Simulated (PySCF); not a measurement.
```yaml
atoms:
  - { symbol: Si, position_ang: [3.1103, 1.0781, 1.0338] }
  - { symbol: O, position_ang: [1.7459, 0.3517, 0.5170] }
  - { symbol: C, position_ang: [1.5285, -0.7588, -0.2053] }
  - { symbol: C, position_ang: [0.2946, -1.1874, -0.4982] }
  - { symbol: C, position_ang: [-0.9162, -0.5369, -0.0922] }
  - { symbol: C, position_ang: [-2.2011, -0.9295, -0.3688] }
  - { symbol: C, position_ang: [-3.1726, -0.0687, 0.1738] }
  - { symbol: C, position_ang: [-2.6235, 0.9699, 0.8576] }
  - { symbol: S, position_ang: [-0.9053, 0.9196, 0.8543] }
  - { symbol: H, position_ang: [3.8678, 0.1655, 1.8940] }
  - { symbol: H, position_ang: [3.9485, 1.4465, -0.1100] }
  - { symbol: H, position_ang: [2.5208, 2.2059, 1.7303] }
  - { symbol: H, position_ang: [2.4032, -1.2992, -0.5454] }
  - { symbol: H, position_ang: [0.1832, -2.0871, -1.0839] }
  - { symbol: H, position_ang: [-2.4322, -1.8093, -0.9430] }
  - { symbol: H, position_ang: [-4.2321, -0.2165, 0.0597] }
  - { symbol: H, position_ang: [-3.1270, 1.7683, 1.3659] }
```

Geometry: GFN2-xTB.

Computed with PBE0/pcSseg-1, SCF density, gas phase, non-relativistic in PySCF 2.14.0.

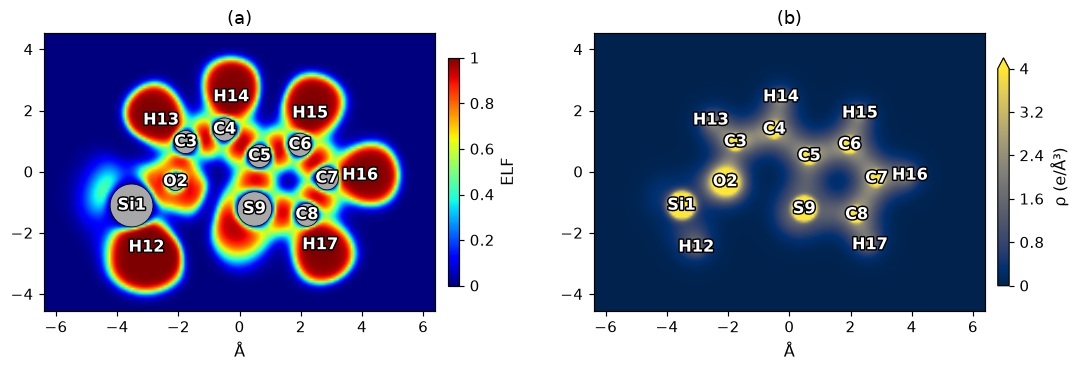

C₆H₈OSSi (SMILES [SiH3]O/C=C\c1cccs1). (a) electron localisation function; (b) electron density on the plane of atoms O2, C3 and C4. Grey discs cover the atomic cores in the ELF map.

Q: What do the fields say about this system?

A:
- The section cuts through Si, O, C, S and H sites.
- C–C (1.34 Å): ρ at the midpoint is about 2.3 e/Å³; the ELF peaks at about 0.95 between the atoms: a short, multiple covalent bond.
- C–O (1.34 Å): ρ at the midpoint is about 2.3 e/Å³; the ELF peaks at about 0.90 between the atoms (a polar covalent bond).
- Si–O (1.63 Å): the density is about 1.1 e/Å³ at the midpoint; the ELF peaks at about 0.85 between the atoms, as expected for a polar covalent bond.
- C–S (1.72 Å): ρ is about 1.5 e/Å³ halfway; the ELF peaks at about 0.90 between the atoms, as expected for localised, covalent bonding.
- C–H (1.07 Å): the density is about 2.1 e/Å³ at the midpoint; the ELF climbs to about 1 towards the hydrogen, as it does in any bond to H; an ordinary covalent bond to hydrogen.
- The ELF also peaks beside S9, away from the bonds: lone-pair regions.

The PBE0/pcSseg-1 NMR shielding run behind this (17 atoms in its input) took 85 s of wall time on one thread of Arm Neoverse N1, with a peak memory of 0.93 GiB. The host was shared with other jobs, which can slow a run.
